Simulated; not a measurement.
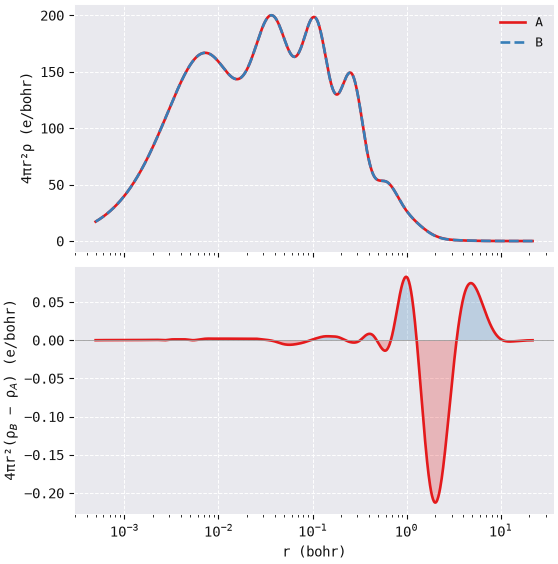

A free Md atom was computed in two configurations: [Rn] 5f13 6d1 7s1 (5f5/2: 6, 5f7/2: 7, 6d3/2: 1); [Rn] 5f13 7s1 7p1 (5f5/2: 6, 5f7/2: 7, 7p1/2: 1). Method: Dirac Kohn-Sham, BLYP, spin-unpolarised, spherical densities, point nucleus; computed with the in-house radial solver.

The plot shows both radial densities and the radial density of run B less that of run A; on the logarithmic r axis, areas aren't charges.

Assign A and B and describe the change of the density.

Answer. A is [Rn] 5f13 6d1 7s1 (5f5/2: 6, 5f7/2: 7, 6d3/2: 1); B is [Rn] 5f13 7s1 7p1 (5f5/2: 6, 5f7/2: 7, 7p1/2: 1). B holds 0.27 electrons more than A where the difference is positive (most at r = 0.99 bohr) and 0.27 electrons fewer where it is negative (most at r = 2.0 bohr), with no net change. The energy of B less that of A is −0.545 eV.

Of two timed runs behind this, the shorter took 0.2 s of wall time and the longer 0.22 s, on one thread (processor not recorded).
